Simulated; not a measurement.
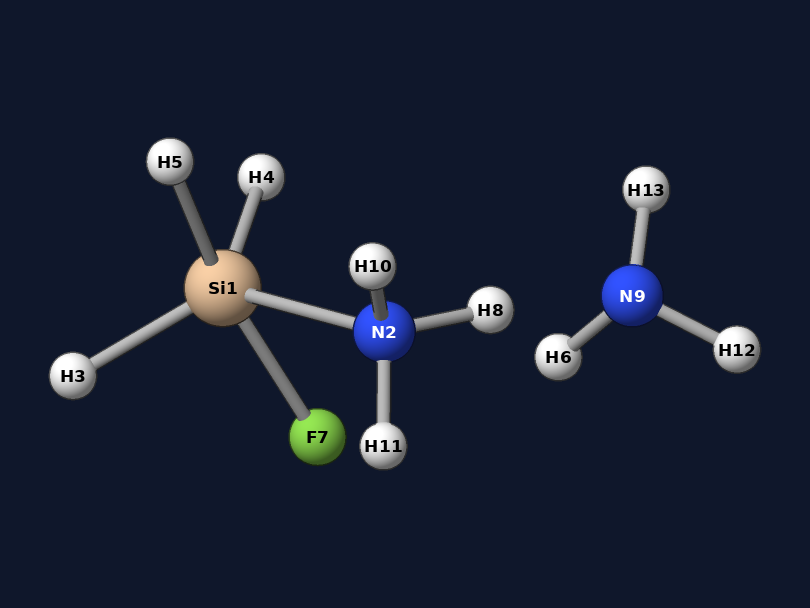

The questions are on Mulliken charges. The computed structure is the end point of a PBE0-D4/def2-TZVP optimisation. Properties computed with RKS PBE0-D4/def2-TZVP.

List the Mulliken charges.

```csv
atom,value (e)
Si1,0.28
N2,−0.47
H3,−0.05
H4,−0.07
H5,−0.14
H6,0.28
F7,−0.43
H8,0.30
N9,−0.74
H10,0.27
H11,0.27
H12,0.25
H13,0.26
```

Mulliken values depend strongly on the basis set and can even reverse the polarity of a bond.

Timing: the PBE0-D4/def2-TZVP run behind this (13 atoms in its input) took 34 s (wall time) on 8 threads of Arm Neoverse V2. The host was shared, and the program was a development build.
